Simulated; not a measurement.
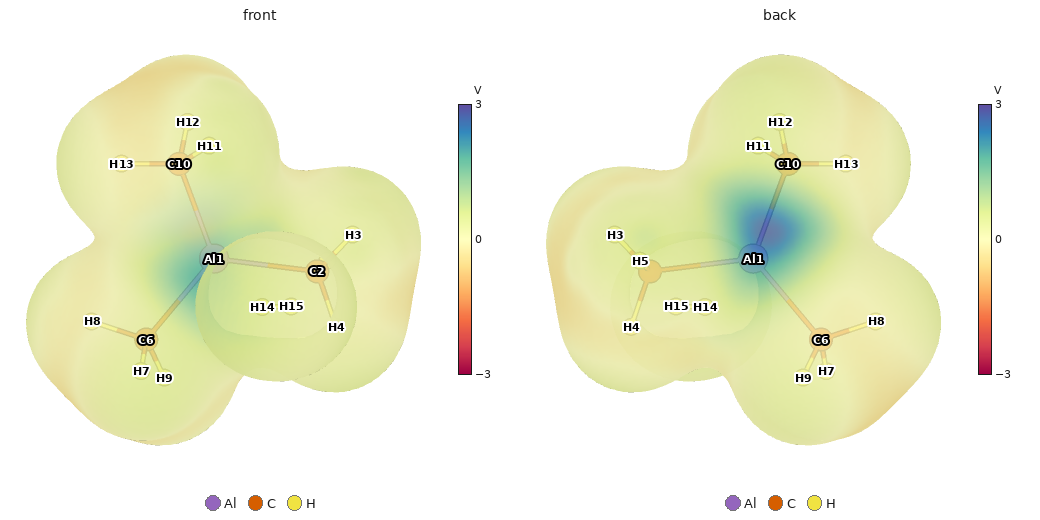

C₃H₉Al···H₂. The electrostatic potential painted on the density surface at 0.002 e/bohr³, seen from the front and from behind; the colour scale runs from red (negative) to blue (positive).

These are results of an electronic-structure code, RKS BLYP-D4/6-31G*, not measurements.

```json
{"atom": "Al", "x (Å)": "-0.0052", "y (Å)": "0.1788", "z (Å)": "0.1153"}
{"atom": "C", "x (Å)": "-0.0136", "y (Å)": "0.3069", "z (Å)": "2.0944"}
{"atom": "H", "x (Å)": "-0.9410", "y (Å)": "-0.0842", "z (Å)": "2.5506"}
{"atom": "H", "x (Å)": "0.8404", "y (Å)": "-0.2190", "z (Å)": "2.5592"}
{"atom": "H", "x (Å)": "0.0680", "y (Å)": "1.3653", "z (Å)": "2.4114"}
{"atom": "C", "x (Å)": "1.7196", "y (Å)": "0.0945", "z (Å)": "-0.8585"}
{"atom": "H", "x (Å)": "2.0261", "y (Å)": "-0.9592", "z (Å)": "-1.0110"}
{"atom": "H", "x (Å)": "1.6649", "y (Å)": "0.5502", "z (Å)": "-1.8632"}
{"atom": "H", "x (Å)": "2.5453", "y (Å)": "0.5821", "z (Å)": "-0.3102"}
{"atom": "C", "x (Å)": "-1.7248", "y (Å)": "0.1816", "z (Å)": "-0.8709"}
{"atom": "H", "x (Å)": "-2.4004", "y (Å)": "-0.6181", "z (Å)": "-0.5118"}
{"atom": "H", "x (Å)": "-2.2709", "y (Å)": "1.1321", "z (Å)": "-0.7147"}
{"atom": "H", "x (Å)": "-1.6053", "y (Å)": "0.0504", "z (Å)": "-1.9610"}
{"atom": "H", "x (Å)": "-0.1854", "y (Å)": "-3.0727", "z (Å)": "0.6597"}
{"atom": "H", "x (Å)": "-0.1458", "y (Å)": "-2.6326", "z (Å)": "1.2648"}
```

Where is the surface potential most negative and most positive?

Answer. The most negative region (about −0.4 V) lies over C2, C6 and C10, the most positive (about +2.4 V) over Al1.

Time and hardware: the BLYP-D4/6-31G* relaxation behind this (15 atoms in its input) took 21 s on 2 threads of Arm Neoverse N1, with a peak memory of 0.13 GiB. The command was `dft run input.yaml --threads 2 --pin off --max-ram 3072MiB --backend cpu --events-out ev --progress --plain --runs-dir out`. The host was shared with other jobs. The program was a development build.
